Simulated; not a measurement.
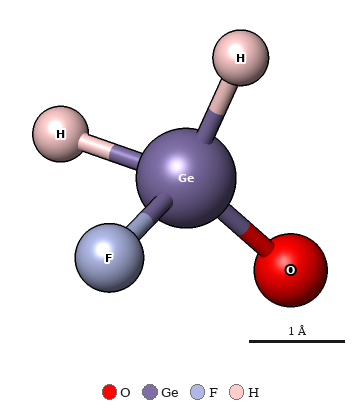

*The structure as given in the input (ball-and-stick view, seen at a tilt). Sticks mark near contacts.*

**Run report: GeH$_{2}$OF (charge −1), geometry relaxation**

GeH$_{2}$OF, charge −1, SMILES [O-][GeH2][F], computed with RKS wB97M-V/def2-SVPD.

Input:
```yaml
crystal:
  periodic: [false, false, false]
  atoms:
    - { symbol: O, position_ang: [-0.627895, 0.045432, 1.703715] }
    - { symbol: Ge, position_ang: [0.033472, -0.053766, 0.138581] }
    - { symbol: F, position_ang: [-0.909107, 0.8792, -1.16879] }
    - { symbol: H, position_ang: [0.045164, -1.475425, -0.569453] }
    - { symbol: H, position_ang: [1.458356, 0.604559, -0.104053] }
total_charge: -1
basis:
  gaussian: { orbitals: def2-SVPD }
hamiltonian:
  xc: { name: wB97M-V }
output:
  forces: true
relax:
  f_tol: 0.003
  max_steps: 120
```

Run on 1 thread of Intel Xeon @ 2.50GHz (Skylake/Cascade Lake), 192 GiB of memory available, shared host.

Command:
```bash
dft run input.yaml --threads 1 --pin off --max-ram 2560MiB --backend cpu --events-out ev --progress --plain --runs-dir out
```

Log:
```
The last accepted step is kept in [file] (removed where the run ends without a failure and the disk answers)
Engine: dft, x86_64-unknown-linux-gnu
Functional definition: wB97M-V
  parameter omega = 0.3/bohr
  parameter cx = 0.15
  parameter cx01 = 1.007
  parameter cx10 = 0.259
  parameter css00 = 0.443
  parameter css04 = -1.437
  parameter css10 = -4.535
  parameter css20 = -3.390
  parameter css43 = 4.278
  parameter cos00 = 1.000
  parameter cos10 = 1.358
  parameter cos20 = 2.924
  parameter cos21 = -8.812
  parameter cos60 = -1.390
  parameter cos61 = 9.142
  parameter b = 6.0
  parameter c = 0.01
  gx(w, u) = 1 - cx + cx01*u + cx10*w
  gss(w, u) = css00 + css04*u^4 + css10*w + css20*w^2 + css43*w^4*u^3
  gos(w, u) = cos00 + cos10*w + (cos20 + cos21*u)*w^2 + (cos60 + cos61*u)*w^6
  exchange = spin_sum(e_x_unif_sr(omega)*gx(b97_w, b97_u_x)) + cx*exact_x_sr(omega) + exact_x_lr(omega)
  correlation = spin_sum(e_c_pw_mod_same_spin*gss(b97_w, b97_u_same))
      + integral(e_c_pw_mod_opposite_spin*gos(b97_w_opposite, b97_u_opposite)) + vv10(b, c)
1012 factors; integrals over basis functions are off by at most 2.0e-4 eV
333 factors; integrals over basis functions are off by at most 8.1e-7 eV
mean field evaluation 1: about -61298.8961 eV, gradient 4.0e1 eV
mean field evaluation 2: about -61294.3175 eV, gradient 6.6e1 eV
mean field evaluation 4: about -61301.9464 eV, gradient 2.0e0 eV
mean field evaluation 8: about -61301.9593 eV, gradient 1.9e-1 eV
mean field evaluation 16: about -61301.9593 eV, gradient 2.2e-5 eV
mean field -61301.95933666 eV, -2252.8054536617 hartree, gradient 2.2e-5 eV, S^2 0.000000; 0 other end points of the search recorded, 0 dependent functions left out
the calculation of the forces begins
reference -61301.95938172 eV, -2252.8054553177 hartree; 26, 26 occupied and 74, 74 virtual orbitals, 1012 factors
relax step   1: F+E_penalty+E_count = -61301.95933666 eV  Δ(F+E_penalty+E_count) = +0.000e0 eV  max|allowed force component| = 7.252e-1 eV/Å  Δτ_max = 0.0000 Å  (28 SCF iters, accepted)
these checks for a lower state are left out or cut short: starts, cluster_reference, orbital_swaps, neighbouring_geometries, increment
1012 factors; integrals over basis functions are off by at most 2.0e-4 eV
333 factors; integrals over basis functions are off by at most 7.9e-7 eV
mean field -61301.98213391 eV, -2252.8062914452 hartree, gradient 1.3e-5 eV, S^2 0.000000; 0 other end points of the search recorded, 0 dependent functions left out
the calculation of the forces begins
reference -61301.98217872 eV, -2252.8062930919 hartree; 26, 26 occupied and 74, 74 virtual orbitals, 1012 factors
relax step   2: F+E_penalty+E_count = -61301.98213391 eV  Δ(F+E_penalty+E_count) = -2.280e-2 eV  max|allowed force component| = 2.552e-1 eV/Å  Δτ_max = 0.0217 Å  (34 SCF iters, accepted)
these checks for a lower state are left out or cut short: starts, cluster_reference, orbital_swaps, neighbouring_geometries, increment
1012 factors; integrals over basis functions are off by at most 2.0e-4 eV
333 factors; integrals over basis functions are off by at most 7.8e-7 eV
mean field -61301.98478458 eV, -2252.8063888555 hartree, gradient 1.2e-5 eV, S^2 0.000000; 0 other end points of the search recorded, 0 dependent functions left out
the calculation of the forces begins
reference -61301.98482938 eV, -2252.8063905019 hartree; 26, 26 occupied and 74, 74 virtual orbitals, 1012 factors
relax step   3: F+E_penalty+E_count = -61301.98478458 eV  Δ(F+E_penalty+E_count) = -2.651e-3 eV  max|allowed force component| = 3.723e-2 eV/Å  Δτ_max = 0.0088 Å  (34 SCF iters, accepted)
these checks for a lower state are left out or cut short: starts, cluster_reference, orbital_swaps, neighbouring_geometries, increment
1012 factors; integrals over basis functions are off by at most 2.0e-4 eV
333 factors; integrals over basis functions are off by at most 7.7e-7 eV
mean field evaluation 32: about -61301.9775 eV, gradient 2.3e-1 eV
mean field -61301.98487844 eV, -2252.8063923048 hartree, gradient 8.8e-5 eV, S^2 0.000000; 0 other end points of the search recorded, 0 dependent functions left out
the calculation of the forces begins
reference -61301.98492325 eV, -2252.8063939516 hartree; 26, 26 occupied and 74, 74 virtual orbitals, 1012 factors
relax step   4: F+E_penalty+E_count = -61301.98487844 eV  Δ(F+E_penalty+E_count) = -9.386e-5 eV  max|allowed force component| = 6.706e-3 eV/Å  Δτ_max = 0.0024 Å  (23 SCF iters, accepted)
these checks for a lower state are left out or cut short: starts, cluster_reference, orbital_swaps, neighbouring_geometries, increment
1012 factors; integrals over basis functions are off by at most 2.0e-4 eV
333 factors; integrals over basis functions are off by at most 7.7e-7 eV
mean field -61301.98488036 eV, -2252.8063923756 hartree, gradient 1.8e-5 eV, S^2 0.000000; 0 other end points of the search recorded, 0 dependent functions left out
the calculation of the forces begins
reference -61301.98492518 eV, -2252.8063940225 hartree; 26, 26 occupied and 74, 74 virtual orbitals, 1012 factors
relax step   5: F+E_penalty+E_count = -61301.98488036 eV  Δ(F+E_penalty+E_count) = -1.926e-6 eV  max|allowed force component| = 1.864e-3 eV/Å  Δτ_max = 0.0009 Å  (23 SCF iters, accepted)
```

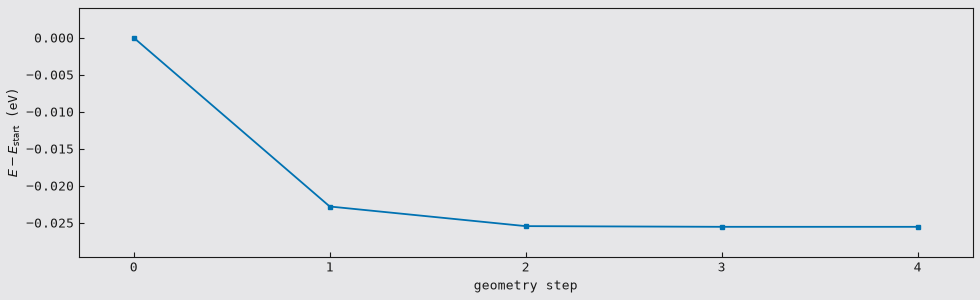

*Progress of the relaxation, step by step (the first geometry is step 0 here and step 1 in the log).*

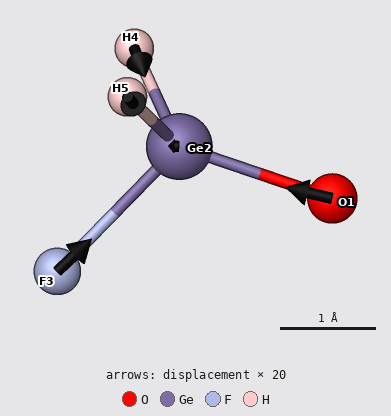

*The starting structure with the displacements as black arrows, magnified 20 times (ball-and-stick view, seen at a tilt). The two geometries are laid on each other by the best rigid fit.*

The largest moves after the best rigid fit, 0.026 Å, are those of O1 and F3. Largest moves by element: O 0.026 Å, F 0.026 Å, H 0.022 Å, Ge 0.006 Å. Among the contacts that change: Ge2–F3 1.862 → 1.833 Å, Ge2–H4 1.588 → 1.564 Å, O1–Ge2 1.702 → 1.682 Å. After 4 geometry steps the energy has fallen by 0.026 eV. The largest force component goes from 0.73 to 0.0019 eV/Å. (Atoms are counted from 1 in the order of the input.)

```
1012 factors; integrals over basis functions are off by at most 2.0e-4 eV
333 factors; integrals over basis functions are off by at most 7.7e-7 eV
mean field -61301.98488036 eV, -2252.8063923756 hartree, gradient 1.8e-5 eV, S^2 0.000000; 1 other end points of the search recorded, 0 dependent functions left out
the calculation of the forces begins
reference -61301.98492518 eV, -2252.8063940225 hartree; 26, 26 occupied and 74, 74 virtual orbitals, 1012 factors
Total energy: -61301.98492518 eV, -2252.8063940225 hartree
Atom 0 at    -0.619791     0.045347     1.679420 Å, force     0.000780    -0.000676     0.000376 eV/Å
Atom 1 at     0.034581    -0.053178     0.132601 Å, force    -0.001864     0.001305     0.000678 eV/Å
Atom 2 at    -0.896840     0.866708    -1.150166 Å, force     0.000902    -0.000568    -0.000582 eV/Å
Atom 3 at     0.044304    -1.454891    -0.560363 Å, force     0.000036    -0.000047    -0.000256 eV/Å
Atom 4 at     1.437737     0.596013    -0.101493 Å, force     0.000145    -0.000014    -0.000216 eV/Å
Dipole moment:     0.456514    -0.185755    -0.556188 e Å
```

Trajectory as extended XYZ (Å, eV, eV/Å), 5 frames, from step=1 to step=5:
```
5
Properties=species:S:1:pos:R:3:forces:R:3 step=1 energy=-61301.95934
O    -0.6279    0.0454    1.7037    0.3042  -0.0445  -0.7252
Ge    0.0335   -0.0538    0.1386   -0.2096   0.1162   0.1184
F    -0.9091    0.8792   -1.1688    0.2680  -0.2653   0.3717
H     0.0452   -1.4754   -0.5695   -0.0129   0.3447   0.1730
H     1.4584    0.6046   -0.1041   -0.3496  -0.1511   0.0621
5
Properties=species:S:1:pos:R:3:forces:R:3 step=2 energy=-61301.98213
O    -0.6198    0.0432    1.6887    0.1084  -0.0165  -0.2552
Ge    0.0373   -0.0557    0.1357   -0.2137   0.1321   0.0576
F    -0.8980    0.8698   -1.1606    0.1151  -0.1167   0.1726
H     0.0427   -1.4553   -0.5616    0.0025   0.0113   0.0149
H     1.4378    0.5980   -0.1022   -0.0123  -0.0102   0.0101
5
Properties=species:S:1:pos:R:3:forces:R:3 step=3 energy=-61301.98479
O    -0.6181    0.0441    1.6802   -0.0034   0.0020   0.0005
Ge    0.0352   -0.0537    0.1329   -0.0372   0.0299  -0.0195
F    -0.8965    0.8671   -1.1530    0.0211  -0.0219   0.0332
H     0.0430   -1.4542   -0.5595    0.0029  -0.0150  -0.0094
H     1.4364    0.5967   -0.1006    0.0166   0.0049  -0.0049
5
Properties=species:S:1:pos:R:3:forces:R:3 step=4 energy=-61301.98488
O    -0.6195    0.0450    1.6798   -0.0020   0.0007   0.0037
Ge    0.0345   -0.0532    0.1329    0.0001   0.0011  -0.0067
F    -0.8962    0.8664   -1.1507   -0.0013   0.0006   0.0016
H     0.0438   -1.4545   -0.5605    0.0009  -0.0023   0.0005
H     1.4373    0.5963   -0.1016    0.0022  -0.0001   0.0009
5
Properties=species:S:1:pos:R:3:forces:R:3 step=5 energy=-61301.98488
O    -0.6198    0.0453    1.6794    0.0008  -0.0007   0.0004
Ge    0.0346   -0.0532    0.1326   -0.0019   0.0013   0.0007
F    -0.8968    0.8667   -1.1502    0.0009  -0.0006  -0.0006
H     0.0443   -1.4549   -0.5604    0.0000   0.0000  -0.0003
H     1.4377    0.5960   -0.1015    0.0001   0.0000  -0.0002
```

Summary:

- outcome: converged
- total energy: −61301.9849 eV
- mean-field energy: −61301.9849 eV
- largest force (length of the vector) at the end: 0.002 eV/Å
- wall time: 81 s
- peak memory: 0.31 GiB
